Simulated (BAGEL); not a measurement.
# CH4F2Ge (SMILES F[CH2][GeH2][F]) at B3LYP/cc-pVDZ (density fitting with qzvpp-jkfit)

Aim: the energy change on altering one bond length of CH4F2Ge at B3LYP/cc-pVDZ (density fitting with qzvpp-jkfit), from 2 runs. 

The calculation is run with BAGEL 1.2.2.

### 1 The system as given

The species is CH4F2Ge (8 atoms), meant as a singlet with charge 0. SMILES: `F[CH2][GeH2][F]`. The shape comes from GFN2-xTB, which is rough for such elements, and wasn't checked as a minimum. This is one conformer, not always the lowest.

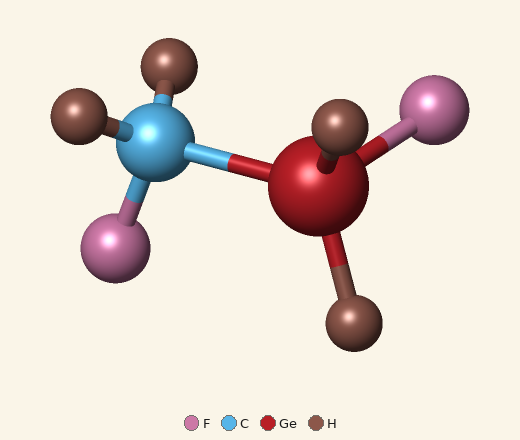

The structure, seen from a chosen angle (fluorine pink, carbon blue, germanium red, hydrogen brown).

### 2 A single-point energy at B3LYP/cc-pVDZ (density fitting with qzvpp-jkfit)

job.json reads:

```json
{ "bagel" : [

{
  "title" : "molecule",
  "basis" : "cc-pvdz.json",
  "df_basis" : "qzvpp-jkfit",
  "angstrom" : "true",
  "geometry" : [
    { "atom" : "F", "xyz" : [   -1.506390,    1.247670,    0.108630 ] },
    { "atom" : "C", "xyz" : [   -0.162690,    1.040910,   -0.102120 ] },
    { "atom" : "Ge", "xyz" : [    0.223870,   -0.887940,    0.245570 ] },
    { "atom" : "F", "xyz" : [    0.418160,   -1.574310,   -1.349680 ] },
    { "atom" : "H", "xyz" : [    0.372460,    1.721220,    0.562600 ] },
    { "atom" : "H", "xyz" : [    0.047660,    1.304340,   -1.141870 ] },
    { "atom" : "H", "xyz" : [    1.551580,   -1.206050,    0.878900 ] },
    { "atom" : "H", "xyz" : [   -0.944650,   -1.645850,    0.797990 ] }
  ]
},
{
  "title" : "ks",
  "xc_func" : "b3lyp"
},
{
  "title" : "print",
  "file" : "orbitals.molden",
  "orbitals" : "true"
}

]}
```

The basis set cc-pVDZ is read from a file made from the Basis Set Exchange's data (not shown).

Launch:

```bash
BAGEL_NUM_THREADS=1 BAGEL job.json > job.out
```

The log of the run:

```text
* using 1 threads per process

  ===============================================================
  ===============================================================

  *** Geometry ***

  { "atom" : "F", "xyz" : [     -2.846665,      2.357755,      0.205281 ] },
  { "atom" : "C", "xyz" : [     -0.307440,      1.967035,     -0.192979 ] },
  { "atom" : "Ge", "xyz" : [      0.423053,     -1.677963,      0.464060 ] },
  { "atom" : "F", "xyz" : [      0.790208,     -2.975015,     -2.550526 ] },
  { "atom" : "H", "xyz" : [      0.703847,      3.252634,      1.063160 ] },
  { "atom" : "H", "xyz" : [      0.090064,      2.464845,     -2.157822 ] },
  { "atom" : "H", "xyz" : [      2.932061,     -2.279104,      1.660880 ] },
  { "atom" : "H", "xyz" : [     -1.785130,     -3.110206,      1.507983 ] },

  Number of auxiliary basis functions:      567

  Since a DF basis is specified, we compute 2- and 3-index integrals:
    o Being stored without compression. Storage requirement is 0.036 GB

  Number of basis functions:       89
  Number of electrons      :       60

    * METHOD: MOLECULE                             0.30

  *** Kohn-Sham DFT ***

    * Removing 13941 points whose weight is below 1.00e-10
    * Grid points: 105307

  === Nuclear Repulsion ===
   294.1856670841

       - DIIS with orbital gradients will be used.

  === KS iteration (b3lyp / cc-pvdz.json) ===
      0      -2288.57080514          0.10867808           0.41
      1      -2167.06355780          0.21439259           0.39
      2      -2227.53805495          0.24055069           0.39
      3      -2301.96668300          0.07231003           0.39
      4      -2299.05300150          0.10311693           0.39
      5      -2314.03608444          0.05517553           0.40
      6      -2316.82461645          0.02249349           0.39
      7      -2317.02844929          0.01618350           0.39
      8      -2317.17475355          0.00843951           0.39
      9      -2317.21104899          0.00413890           0.39
     10      -2317.22525871          0.00105794           0.39
     11      -2317.22611794          0.00014425           0.39
     12      -2317.22612792          0.00006554           0.39
     13      -2317.22613158          0.00002175           0.39
     14      -2317.22613183          0.00001283           0.39
     15      -2317.22613194          0.00000105           0.39
     16      -2317.22613194          0.00000031           0.39
     17      -2317.22613194          0.00000005           0.38
     18      -2317.22613194          0.00000002           0.39
     19      -2317.22613194          0.00000001           0.39
    * SCF iteration converged.

    * Permanent dipole moment:
           (   -0.429732,    -0.412489,    -0.705819) a.u.

    * METHOD: KS                                   8.33

    * METHOD: PRINT                                0.01

  ===============================================================
```

Run time: 9 s. Hardware: 1 thread of Arm Neoverse V2, shared host; peak memory 0.48 GiB.

### 3 The distorted shape at the same level

calc.json reads:

```json
{ "bagel" : [

{
  "title" : "molecule",
  "basis" : "cc-pvdz.json",
  "df_basis" : "qzvpp-jkfit",
  "angstrom" : true,
  "geometry" : [
    { "atom" : "F", "xyz" : [      -1.569487,       1.168652,       0.420513 ] },
    { "atom" : "C", "xyz" : [      -0.225787,       0.961892,       0.209763 ] },
    { "atom" : "Ge", "xyz" : [       0.160773,      -0.966958,       0.557453 ] },
    { "atom" : "F", "xyz" : [       0.355063,      -1.653328,      -1.037797 ] },
    { "atom" : "H", "xyz" : [       0.309363,       1.642202,       0.874483 ] },
    { "atom" : "H", "xyz" : [       0.047660,       1.304340,      -1.141870 ] },
    { "atom" : "H", "xyz" : [       1.488483,      -1.285068,       1.190783 ] },
    { "atom" : "H", "xyz" : [      -1.007747,      -1.724868,       1.109873 ] }
  ]
},

{ "title" : "ks", "xc_func" : "b3lyp" },

{ "title" : "print", "file" : "orbitals.molden", "orbitals" : true }

]}
```

The basis set cc-pVDZ is read from a file made from the Basis Set Exchange's data (not shown).

Launch:

```bash
BAGEL_NUM_THREADS=1 BAGEL calc.json > calc.out
```

The log of the run:

```text
* using 1 threads per process

  ===============================================================
  ===============================================================

  *** Geometry ***

  { "atom" : "F", "xyz" : [     -2.965901,      2.208432,      0.794654 ] },
  { "atom" : "C", "xyz" : [     -0.426676,      1.817712,      0.396395 ] },
  { "atom" : "Ge", "xyz" : [      0.303817,     -1.827286,      1.053433 ] },
  { "atom" : "F", "xyz" : [      0.670972,     -3.124337,     -1.961152 ] },
  { "atom" : "H", "xyz" : [      0.584611,      3.103312,      1.652533 ] },
  { "atom" : "H", "xyz" : [      0.090064,      2.464845,     -2.157822 ] },
  { "atom" : "H", "xyz" : [      2.812825,     -2.428427,      2.250254 ] },
  { "atom" : "H", "xyz" : [     -1.904366,     -3.259528,      2.097356 ] },

  Number of auxiliary basis functions:      567

  Since a DF basis is specified, we compute 2- and 3-index integrals:
    o Being stored without compression. Storage requirement is 0.036 GB

  Number of basis functions:       89
  Number of electrons      :       60

    * METHOD: MOLECULE                             0.30

  *** Kohn-Sham DFT ***

    * Removing 13553 points whose weight is below 1.00e-10
    * Grid points: 105695

  === Nuclear Repulsion ===
   292.6022564005

       - DIIS with orbital gradients will be used.

  === KS iteration (b3lyp / cc-pvdz.json) ===
      0      -2288.77969522          0.10770869           0.40
      1      -2168.73366415          0.21500456           0.39
      2      -2229.00511844          0.23519711           0.39
      3      -2302.57937083          0.07042126           0.39
      4      -2299.44720263          0.10284537           0.39
      5      -2315.11243096          0.04873122           0.39
      6      -2316.88166190          0.01930915           0.39
      7      -2316.96229529          0.01735874           0.39
      8      -2317.14231882          0.00802515           0.39
      9      -2317.17820891          0.00420846           0.39
     10      -2317.18928685          0.00177203           0.39
     11      -2317.19215984          0.00055677           0.39
     12      -2317.19240690          0.00021477           0.39
     13      -2317.19244984          0.00004743           0.39
     14      -2317.19245163          0.00001413           0.39
     15      -2317.19245176          0.00000399           0.39
     16      -2317.19245176          0.00000337           0.39
     17      -2317.19245177          0.00000079           0.39
     18      -2317.19245177          0.00000050           0.39
     19      -2317.19245177          0.00000009           0.39
     20      -2317.19245177          0.00000004           0.39
     21      -2317.19245177          0.00000001           0.39
    * SCF iteration converged.

    * Permanent dipole moment:
           (   -0.394943,    -0.370185,    -0.805940) a.u.

    * METHOD: KS                                   9.09

    * METHOD: PRINT                                0.01

  ===============================================================
```

Wall time 9.6 s (1 thread of Arm Neoverse V2, shared host); peak memory 0.48 GiB.

### 4 Results

Level: B3LYP/cc-pVDZ (density fitting with qzvpp-jkfit).

```
                                                         quantity           value
                                        first shape: total energy  -2317.22613 Eh
                                       first shape: dipole moment          2.35 D
                                         first shape: HOMO energy        -8.21 eV
                                         first shape: LUMO energy        -0.19 eV
                                       first shape: HOMO–LUMO gap         8.01 eV
                                    distorted shape: total energy  -2317.19245 Eh
                                   distorted shape: dipole moment          2.47 D
                                     distorted shape: HOMO energy        -8.22 eV
                                     distorted shape: LUMO energy        -0.57 eV
                                   distorted shape: HOMO–LUMO gap         7.65 eV
energy change with the C2–H6 bond stretched from 1.093 to 1.421 Å        0.916 eV
```

With the C2–H6 bond stretched from 1.093 to 1.421 Å the energy rises by 0.92 eV (21.1 kcal/mol). The first shape isn't relaxed at this level, so the change isn't measured from a minimum.
